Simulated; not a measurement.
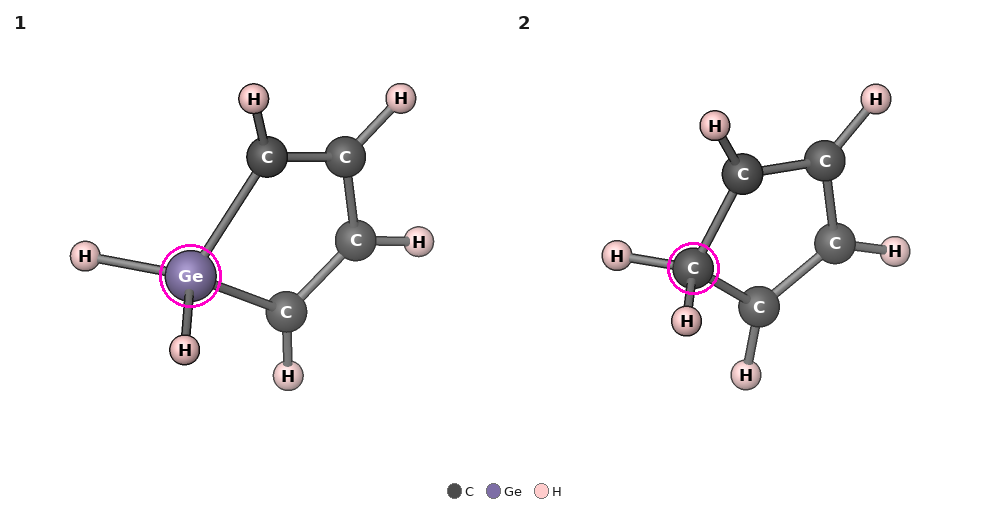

2 molecules with one skeleton, seen from the same side and at one scale; the atom that differs is circled. Charge 0, singlet. Computed geometries: PBE0-D4/def2-TZVP optimisations, one conformation each. Properties computed with an electronic-structure code.

One atom differs, called X below: Ge in panel 1, C in panel 2. Their formulas are C4H6Ge (`C1=[CH][GeH2][CH]=C1`), C5H6 (`C1=CCC=C1`).

### In which is the angle C–X–C larger (PBE0-D4/def2-TZVP)?

In panel 2 (X = C).

### In which is the dipole moment larger (B3LYP-D4/def2-TZVPP)?

In panel 2 (X = C).

Give the values. With PBE0-D4/def2-TZVP: mean length of X–C (Å), mean length of X–H (Å), angle C–X–C (°). With ωB97M-V/def2-QZVPP: HOMO energy (Kohn–Sham orbital) (eV), HOMO–LUMO gap (eV). With B3LYP-D4/def2-TZVPP: dipole moment (D).

```csv
quantity,1 (Ge),2 (C),2 − 1
mean length of X–C (Å),1.943,1.493,−0.450
mean length of X–H (Å),1.538,1.098,−0.440
angle C–X–C (°),89.5,103.4,+13.9
HOMO energy (Kohn–Sham orbital) (eV),−8.96,−8.54,+0.42
HOMO–LUMO gap (eV),9.57,10.07,+0.50
dipole moment (D),0.42,0.48,+0.06
```

Wall-clock times with 11 atoms in the input: B3LYP-D4/def2-TZVPP single point (2 runs), 6 to 7.5 s each; PBE0-D4/def2-TZVP relaxation (2 runs), 21 to 25 s each; wB97M-V/def2-QZVPP single point (2 runs), 26 to 30 s each. They ran on 2 to 4 threads (processor not recorded). This isn't a like-for-like benchmark. The program was a development build.
